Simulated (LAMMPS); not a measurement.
# How 73SiO₂–27K₂O (mol %) glass is made in a simulation

90 atoms are held at 4000 K as a melt and then, over the shaded 74 ps, cooled to 300 K at 50 K/ps at fixed volume, with the pair potential of Pedone and co-workers (2006) in LAMMPS; after 10 ps more at zero pressure the cell has 2.30 g/cm³. Dots are single snapshots, and so few atoms make the temperature jump about.

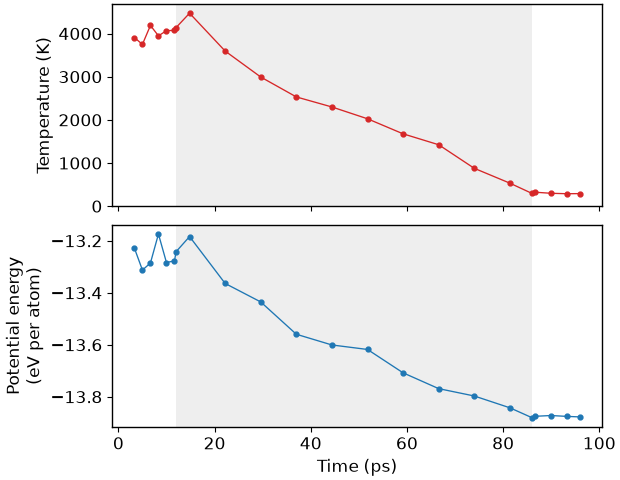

From the melt to the end the potential energy falls by 0.61 eV per atom. Atoms that swing about fixed places lose 3/2 k_B of it for each kelvin, 0.48 eV from the mean 4027 K of the melt to 293 K; the other 0.13 eV goes with the change of structure, and with the wider swings of a melt. 50 K/ps is 5 × 10¹³ K/s, far faster than a real melt is cooled.

Measured cost: 20 s on 1 thread of Arm Neoverse V1, shared host (LAMMPS, preparing the cell, K8Si11O26, 90 atoms).
